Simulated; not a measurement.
Single-point calculation, with input and output: CH₃Al

- system: CH₃Al
- method: r2SCAN/def2-TZVPP, RKS

The geometry was optimised with B3LYP/def2-SVP.

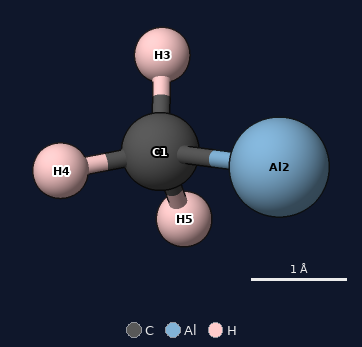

Figure 1. The structure (ball-and-stick view, seen at a tilt; atoms are numbered from 1 in the order of the input). Sticks mark near contacts.

Summary:

- outcome: converged
- total energy: −282.266435 hartree
- basis functions: 115
- SCF solution under orbital rotations: stable
- hardware: 1 thread of Arm Neoverse V1, 112 GiB of memory available, shared host
- wall time: 2.9 s
- peak memory: 0.11 GiB

Input:
```yaml
crystal:
  periodic: [false, false, false]
  atoms:
    - {symbol: C, position_ang: [-0.409077, 0.494020, -0.312740]}
    - {symbol: Al, position_ang: [0.739156, -0.892675, 0.564947]}
    - {symbol: H, position_ang: [0.052664, 1.500426, -0.274745]}
    - {symbol: H, position_ang: [-1.401872, 0.578578, 0.171732]}
    - {symbol: H, position_ang: [-0.592470, 0.265851, -1.381294]}
basis:
  gaussian:
    orbitals: def2-TZVPP
hamiltonian:
  xc: r2scan
```

Launch command:
```bash
dft run run.yaml --threads 1 --pin off --max-ram 3480MiB --events-out events.jsonl --progress --plain --runs-dir runs
```

The program's output:
```
Functional definition: r2SCAN
  name "r2SCAN"
  parameter k0 = 0.174
  parameter k1 = 0.065
  parameter a1 = 4.9479
  exchange = r2scan_x(k0 = k0, k1 = k1, a1 = a1)
  correlation = r2scan_c
626 factors; their error is unknown
mean field evaluation 1: about -7672.1783 eV, gradient 6.1e1 eV
mean field evaluation 2: about -7639.0219 eV, gradient 9.2e1 eV
mean field evaluation 4: about -7680.8420 eV, gradient 3.2e0 eV
mean field evaluation 8: about -7680.8608 eV, gradient 3.4e-1 eV
mean field evaluation 16: about -7680.8610 eV, gradient 5.4e-5 eV
mean field -7680.86098772 eV, -282.2664350243 hartree, gradient 5.4e-5 eV, S^2 0.000000; 0 other end points of the search recorded, 0 dependent functions left out
reference -7680.86099713 eV, -282.2664353701 hartree; 11, 11 occupied and 104, 104 virtual orbitals, 626 factors
Total energy: -7680.86099713 eV, -282.2664353701 hartree
```
